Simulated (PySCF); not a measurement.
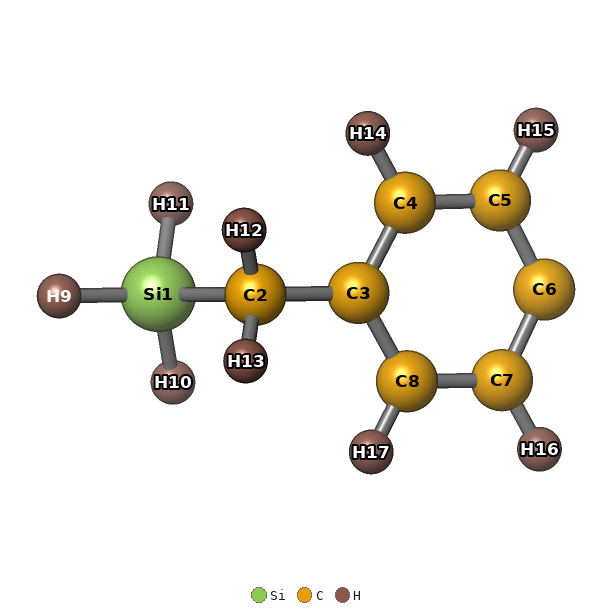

Charge 0, doublet. The geometry was computed by an optimisation with GFN2-xTB. No frequency run is at hand to confirm it as a minimum. Level of theory: UKS B3LYP, pcH-1 on C H Si, non-relativistic (PySCF 2.14.0). Fermi-contact and spin-dipolar terms alone, no spin-orbit part.

Question: Which nucleus has the largest dipolar (anisotropic) hyperfine coupling?

Answer: 13C at C6: principal values −78.9, −62.1, 141.0 MHz.

List the isotropic and dipolar parts for the nuclei with the largest dipolar parts, one of each equivalent set.

| atom | isotope | a_iso (MHz) | dipolar part (MHz) |
| --- | --- | --- | --- |
| C6 | 13C | 405.7 | −78.9, −62.1, 141.0 |
| C5 | 13C | 15.9 | −13.9, −2.4, 16.3 |
| H15 | 1H | 55.7 | −6.9, −5.7, 12.6 |
| C4 | 13C | 49.8 | −6.3, −2.1, 8.3 |
| C3 | 13C | −7.3 | −6.4, 2.3, 4.1 |
| H14 | 1H | 14.1 | −3.1, −2.3, 5.3 |
| H12 | 1H | −1.7 | −0.8, −0.6, 1.3 |
| H10 | 1H | 0.2 | −0.6, −0.4, 1.0 |

The geometry is semi-empirical. Around Si such bond lengths and angles can be off by a tenth of an ångström or more and by several degrees, and values that hang on the shape move with them.

Timing: the PySCF run behind this (17 atoms in its input) took 86 s of wall time on one thread of Arm Neoverse V2, with a peak memory of 0.97 GiB. The host was shared, so the time is rough.
